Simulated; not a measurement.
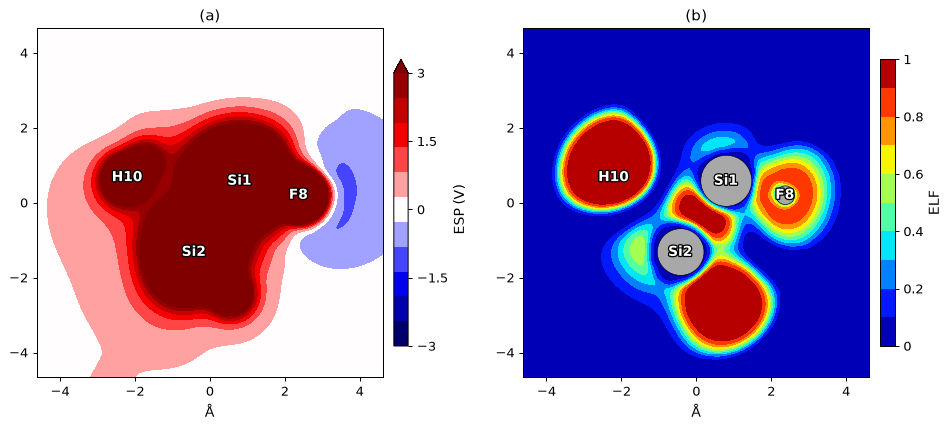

*Cl₂FH₃Si₂···H₂. (a) electrostatic potential; (b) electron localisation function on the plane of atoms Si2, Si1 and F8. Grey discs cover the atomic cores in the ELF map.*

Not at a stationary point (largest force 1.7 eV/Å).

Theory: RKS B3LYP-D4/def2-SVP.

```xyz
10

Si   -0.1935   -0.0995    0.1281
Si   -0.0936   -0.0543    2.3837
H    -1.1334   -1.0060    2.8669
H     1.2419   -0.4922    2.8663
H    -0.4109    1.3181    2.8528
Cl    1.6499   -0.4068   -0.7649
Cl   -1.0699    1.5779   -0.6990
F    -1.0988   -1.3635   -0.3343
H     1.6703    1.6042    0.9956
H     1.4266    1.9750    1.5586
```

> Describe what can be read from this map.

- The plane passes through Si, F and H nuclei.
- Si2···H10 (2.67 Å): the ELF dips to about 0.05 between them.
- Si–F (1.62 Å): the ELF peaks at about 0.85 in the valence shell of F, 0.6 Å from its nucleus, and is about 0.50 at the midpoint.
- Si–Si (2.26 Å): the ELF peaks at about 1 between the atoms, as expected for a shared electron pair.
- The ELF also peaks beside F8, away from the bonds: lone-pair regions.
- Outside the dense part of the complex the potential is most negative (−0.9 V) near F8.

The B3LYP-D4/def2-SVP relaxation behind this (10 atoms in its input) needed 28 s of wall time on 4 threads of Arm Neoverse V1, with a peak memory of 0.28 GiB. Command: `dft run input.yaml --threads 4 --pin off --max-ram 5120MiB --backend cpu --events-out ev --progress --plain --runs-dir out`. The host was shared, and the program was a development build.
